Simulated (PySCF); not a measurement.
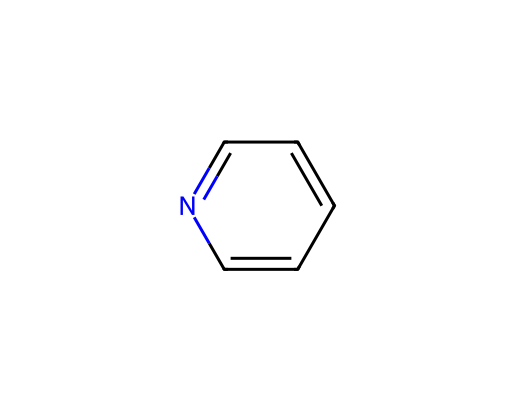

The drawing above gives the connectivity. The computed structure is the end point of a PBE0-D3(BJ)/def2-SVP optimisation. No frequency run is at hand to confirm it as a minimum.

What does the molecule look like in three dimensions?

The molecule is C₅H₅N. Its SMILES string is `c1ccncc1`. Independent rings (smallest set): 1 of 6 members, 1 of them aromatic. All atoms lie on one plane. Coordination: 5 C trigonal planar; 1 N bent.

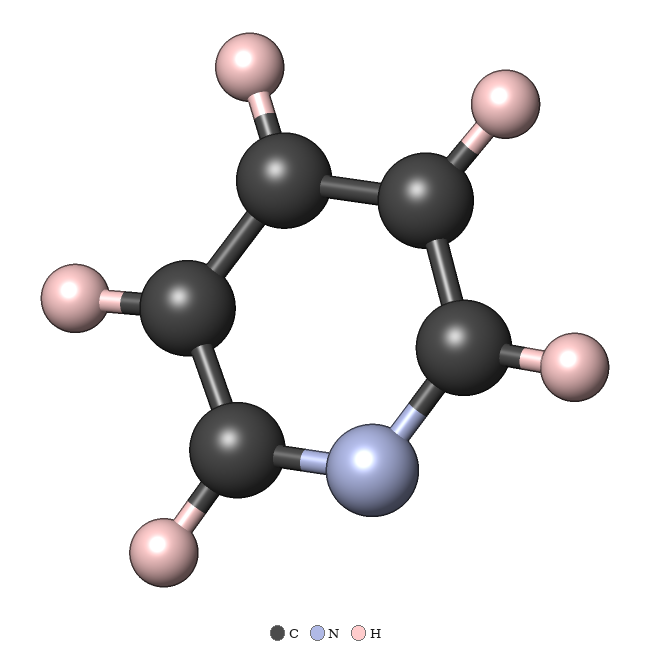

The PBE0-D3(BJ)/def2-SVP geometry optimisation behind this (11 atoms in its input) took 37 s (wall time) on one thread (processor not recorded).
